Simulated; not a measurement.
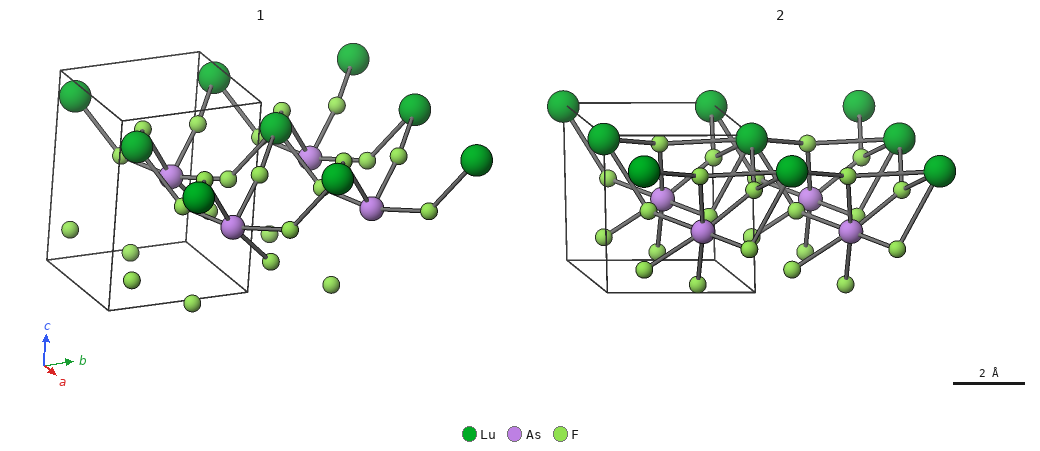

Two geometries of solid LuAsF6 (built on the KCrF6-148 type type), drawn at one scale. One is the start of a relaxation, the other its converged end. A ball-and-stick model of the cell of the calculation, reduced to other axes, repeated 2 × 2 × 1 with one cell outlined, seen slightly off an axis. Lengths and directions refer to the drawn axes.

The calculation used an electronic-structure code, DFT, PBEsol, plane waves, PAW. (plane-wave cutoff 420 eV; k-point mesh 4 × 4 × 4; occupations fermi dirac; smearing width 0.05 eV; no spin polarisation; cell and atoms relaxed; force threshold 0.01 eV/Å; at most 120 steps)

Which geometry has the lower energy?

Answer. Structure 1 is the relaxed one. Case: shaken. The largest move relative to the cell is that of an F atom, 1.01 Å along [−1 −1 0]. Largest moves by element: F 1.01 Å, Lu 0.90 Å, As 0.43 Å. Cell: a 4.422 → 5.406 Å (+22.3 %), b 4.466 → 4.105 Å (−8.1 %), c 4.470 → 5.368 Å (+20.1 %), α 93.9° → 79.4°, β 94.9° → 101.7°, γ 95.7° → 88.4°. Volume +31.1 %. Some distances before and after: F–Lu 2.559 → 4.804 Å, F–Lu 2.598 → 4.141 Å, F–Lu 2.706 → 4.050 Å, F–Lu 2.608 → 3.876 Å. New near contacts form, among them: As–F (2.93 → 1.97 Å). Near contacts open, among them: As–F (2.05 → 3.22 Å), As–F (2.09 → 3.21 Å), F–Lu (2.56 → 4.80 Å), F–Lu (2.60 → 3.69 Å). Among the angles between lasting bonds that change: Lu–F–As 100.7° → 138.7°, F–As–F 97.2° → 79.0°, Lu–F–Lu 124.9° → 142.5°. The space group stays P1 (No. 1). After 42 accepted moves (49 points after the start) the energy has fallen by 287 meV per atom. Largest force component: 1.9 eV/Å at the start, 0.0028 eV/Å at the end. The pressure goes from 4.29 to 0.00 GPa. The SCF was repeated 7 times at an unchanged geometry on a basis and grid sized afresh for the cell, which shifted the energy by 25.5 meV per atom at most. Cost: 6.3 min on 4 threads of Arm Neoverse V2 (shared host), peak memory 0.53 GiB.
